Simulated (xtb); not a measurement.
**Run report: GaZnNH$_{4}$O, energy and gradient calculation**

- system: GaZnNH$_{4}$O, multiplicity 3
- method: GFN1-xTB (xtb 6.7.1)

The geometry is that of the parent species in another charge or spin state. The geometry comes from this level: GFN2-xTB.

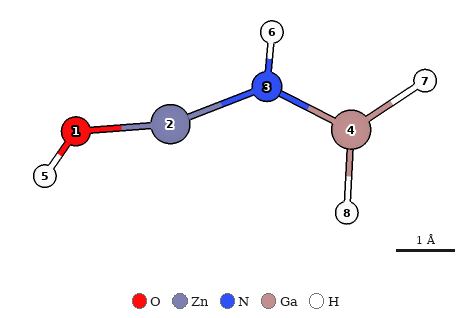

*The structure as given in the input (ball-and-stick view, seen at a tilt; atoms are numbered from 1 in the order of the input). Sticks mark near contacts.*

Bond lengths as drawn: Ga–H 1.55 to 1.56 Å, Ga–N 1.81 Å, H–N 1.02 Å, H–O 0.95 Å, N–Zn 1.84 Å and O–Zn 1.70 Å.

### Input file (coord)
```
$coord angs
    -2.5217100     1.7172800    -0.0985400  O
    -1.1117400     0.7685300     0.0206100  Zn
     0.5923200     0.1861800     0.3961600  N
     1.5251200    -1.2607000    -0.1536800  Ga
    -3.3598900     1.4865500    -0.4913300  H
     1.0474900     0.8016300     1.0647600  H
     2.9420900    -1.4674200     0.4500200  H
     0.8863100    -2.2320500    -1.1880000  H
$end
```

Command:
```bash
xtb coord --grad --json --gfn 1 --chrg 0 --uhf 2 > out.txt 2> xtb.err
```

### Log
```
* xtb version 6.7.1
   ID    Z sym.   atoms
    1    8 O      1
    2   30 Zn     2
    3    7 N      3
    4   31 Ga     4
    5    1 H      5-8

           -------------------------------------------------
          |                Calculation Setup                |
           -------------------------------------------------

          program call               : xtb coord --grad --json --gfn 1 --chrg 0 --uhf 2
          coordinate file            : coord
          omp threads                :                     1

           -------------------------------------------------
          |                 G F N 1 - x T B                 |
           -------------------------------------------------

      * Hamiltonian:
        H0-scaling (s, p, d)           1.850000    2.250000    2.000000
        zeta-weighting                 0.000000
      * Dispersion:
        s8                             2.400000
        a1                             0.630000
        a2                             5.000000
        s9                             0.000000
      * Repulsion:
        kExp                           1.500000
        rExp                           1.000000
      * Coulomb:
        alpha                          2.000000
        third order                    atomic
        anisotropic                    false
      * Halogen bond correction:
        rad-scale                      1.300000
        damping                        0.440000

          ...................................................
          :                      SETUP                      :
          :.................................................:
          :  # basis functions                  30          :
          :  # atomic orbitals                  29          :
          :  # shells                           17          :
          :  # electrons                        20          :
          :  # halogen bonds                     0          :
          :  max. iterations                   250          :
          :  Hamiltonian                  GFN1-xTB          :
          :  restarted?                      false          :
          :  GBSA solvation                  false          :
          :  PC potential                    false          :
          :  electronic temp.          300.0000000     K    :
          :  accuracy                    1.0000000          :
          :  -> integral cutoff          0.2500000E+02      :
          :  -> integral neglect         0.1000000E-07      :
          :  -> SCF convergence          0.1000000E-05 Eh   :
          :  -> wf. convergence          0.2000000E-04 e    :
          :  Broyden damping             0.4000000          :
          :  net charge                          0          :
          :  unpaired electrons                  2          :
          ...................................................

 iter      E             dE          RMSdq      gap      omega  full diag
   1    -11.8912333 -0.118912E+02  0.571E+00    1.33       0.0  T
   2    -11.6928599  0.198373E+00  0.592E+00    0.99       1.0  T
   3    -11.9881245 -0.295265E+00  0.300E+00    1.54       1.0  T
   4    -12.0290580 -0.409335E-01  0.105E+00    1.34       1.0  T
   5    -11.9612877  0.677703E-01  0.210E+00    1.21       1.0  T
   6    -12.0177220 -0.564344E-01  0.110E+00    1.40       1.0  T
   7    -12.0251322 -0.741019E-02  0.811E-01    1.35       1.0  T
   8    -12.0252098 -0.775804E-04  0.807E-01    1.35       1.0  T
   9    -12.0334313 -0.822156E-02  0.271E-01    1.29       1.0  T
  10    -12.0339902 -0.558839E-03  0.190E-01    1.28       1.0  T
  11    -12.0341206 -0.130441E-03  0.166E-01    1.26       1.0  T
  12    -12.0345369 -0.416246E-03  0.240E-02    1.27       1.5  T
  13    -12.0345432 -0.637210E-05  0.131E-02    1.27       2.7  T
  14    -12.0345458 -0.257178E-05  0.225E-04    1.27     156.8  T
  15    -12.0345458 -0.144096E-09  0.145E-04    1.27     243.8  T
  16    -12.0345458  0.112280E-09  0.173E-04    1.27     204.2  T

   *** convergence criteria satisfied after 16 iterations ***

         #    Occupation            Energy/Eh            Energy/eV
      -------------------------------------------------------------
         1        2.0000           -0.7290108             -19.8374
       ...           ...                  ...                  ...
         5        2.0000           -0.5067610             -13.7897
         6        2.0000           -0.4568709             -12.4321
         7        2.0000           -0.4507252             -12.2649
         8        2.0000           -0.4366129             -11.8808
         9        1.9415           -0.4240545             -11.5391
        10        1.0585           -0.4187741             -11.3954
        11        1.0000           -0.2278764              -6.2008 (HOMO)
        12                         -0.1813589              -4.9350 (LUMO)
        13                         -0.1714558              -4.6656
        14                         -0.1621417              -4.4121
        15                         -0.1609905              -4.3808
        16                         -0.1009050              -2.7458
       ...                                ...                  ...
        29                          1.0515736              28.6148
      -------------------------------------------------------------
                  HL-Gap            0.0465175 Eh            1.2658 eV
             Fermi-level           -0.3130160 Eh           -8.5176 eV

 transition dipole moment (au) for excitation:          10          11
     X       Y       Z
  -0.1525   0.0202   0.0098  total (au/Debye):    0.154   0.392
 dE (eV)             :    5.195
 oscillator strength :  0.42787E-02

 SCC (total)                   0 d,  0 h,  0 min,  0.007 sec
 SCC setup                      ...        0 min,  0.000 sec (  0.955%)
 Dispersion                     ...        0 min,  0.000 sec (  0.426%)
 classical contributions        ...        0 min,  0.000 sec (  0.225%)
 integral evaluation            ...        0 min,  0.001 sec ( 18.673%)
 iterations                     ...        0 min,  0.002 sec ( 28.724%)
 molecular gradient             ...        0 min,  0.002 sec ( 29.919%)
 printout                       ...        0 min,  0.001 sec ( 20.943%)

         :::::::::::::::::::::::::::::::::::::::::::::::::::::
         ::                     SUMMARY                     ::
         :::::::::::::::::::::::::::::::::::::::::::::::::::::
         :: total energy             -11.963112374362 Eh    ::
         :: gradient norm              0.115914991152 Eh/a0 ::
         :: HOMO-LUMO gap              1.265805247194 eV    ::
         ::.................................................::
         :: SCC energy               -12.034545816428 Eh    ::
         :: -> electrostatic           0.084036393131 Eh    ::
         :: repulsion energy           0.073389342177 Eh    ::
         :: dispersion energy         -0.001955900111 Eh    ::
         :: halogen bond corr.         0.000000000000 Eh    ::
         :: add. restraining           0.000000000000 Eh    ::
         :: total charge               0.000000000000 e     ::
         :::::::::::::::::::::::::::::::::::::::::::::::::::::

           -------------------------------------------------
          |                Property Printout                |
           -------------------------------------------------

    * Orbital Energies and Occupations

         #    Occupation            Energy/Eh            Energy/eV
      -------------------------------------------------------------
         1        2.0000           -0.7290108             -19.8374
         2        2.0000           -0.6785163             -18.4634
         3        2.0000           -0.5607700             -15.2593
         4        2.0000           -0.5229120             -14.2292
         5        2.0000           -0.5067610             -13.7897
         6        2.0000           -0.4568709             -12.4321
         7        2.0000           -0.4507252             -12.2649
         8        2.0000           -0.4366129             -11.8808
         9        1.9415           -0.4240545             -11.5391
        10        1.0585           -0.4187741             -11.3954
        11        1.0000           -0.2278764              -6.2008 (HOMO)
        12                         -0.1813589              -4.9350 (LUMO)
        13                         -0.1714558              -4.6656
        14                         -0.1621417              -4.4121
        15                         -0.1609905              -4.3808
        16                         -0.1009050              -2.7458
        17                         -0.0911750              -2.4810
        18                         -0.0600642              -1.6344
        19                         -0.0546372              -1.4868
        20                         -0.0473911              -1.2896
        21                          0.0709899               1.9317
        22                          0.1225653               3.3352
       ...                                ...                  ...
        29                          1.0515736              28.6148
      -------------------------------------------------------------
                  HL-Gap            0.0465175 Eh            1.2658 eV
             Fermi-level           -0.3130160 Eh           -8.5176 eV

  Mulliken/CM5 charges         n(s)   n(p)   n(d)
     1O    -0.68856 -0.97053   1.719  4.969  0.000
     2Zn    0.41870  0.66292   1.087  0.494  0.000
     3N    -0.41687 -0.80670   1.593  3.824  0.000
     4Ga    0.40792  0.36178   1.196  1.143  0.253
     5H     0.29278  0.46306   0.707  0.000  0.000
     6H     0.21196  0.39967   0.788  0.000  0.000
     7H    -0.11546 -0.05739   1.115  0.000  0.000
     8H    -0.11048 -0.05282   1.110  0.000  0.000

Wiberg/Mayer (AO) data.
largest (>0.10) Wiberg bond orders for each atom

 ---------------------------------------------------------------------------
     #   Z sym  total        # sym  WBO       # sym  WBO       # sym  WBO
 ---------------------------------------------------------------------------
     1   8 O    1.866 --     5 H    0.872     2 Zn   0.744     3 N    0.209
     2  30 Zn   1.482 --     1 O    0.744     3 N    0.395     4 Ga   0.256
     3   7 N    2.566 --     4 Ga   0.936     6 H    0.931     2 Zn   0.395
                             1 O    0.209
     4  31 Ga   3.003 --     3 N    0.936     8 H    0.881     7 H    0.873
                             2 Zn   0.256
     5   1 H    0.946 --     1 O    0.872
     6   1 H    0.963 --     3 N    0.931
     7   1 H    0.981 --     4 Ga   0.873
     8   1 H    0.990 --     4 Ga   0.881
 ---------------------------------------------------------------------------

Topologies differ in total number of bonds
Writing topology from bond orders to xtbtopo.mol

 dipole moment from electron density (au)
     X       Y       Z
   1.6379  -0.3902   0.5870  total (Debye):    4.532

           -------------------------------------------------
          | TOTAL ENERGY              -11.963112374362 Eh   |
          | GRADIENT NORM               0.115914991152 Eh/α |
          | HOMO-LUMO GAP               1.265805247194 eV   |
           -------------------------------------------------

------------------------------------------------------------------------
------------------------------------------------------------------------
 total:
 *  cpu-time:     0 d,  0 h,  0 min,  0.012 sec
 * ratio c/w:     0.999 speedup
 SCF:
 *  cpu-time:     0 d,  0 h,  0 min,  0.007 sec
 * ratio c/w:     0.999 speedup
```

### Standard error
```
normal termination of xtb
```

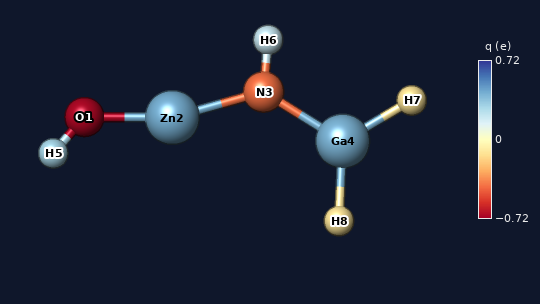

*Mulliken charges, as the colour of each atom (ball-and-stick view, seen on its broad side; atoms are numbered from 1 in the order of the input).*

By element: O −0.69, Zn +0.42, N −0.42, Ga +0.41 and H −0.12 to +0.29 e.

### Summary

- outcome: converged
- electrons treated: 20
- total energy: −11.963112 hartree
- dispersion energy: −0.001956 hartree
- basis functions: 30
- largest force: 3.662 eV/Å
- dipole moment: 4.53 D
- hardware: 1 thread of Intel Xeon (Sapphire Rapids), 16 GiB of memory available, shared host
- peak memory: 0.07 GiB
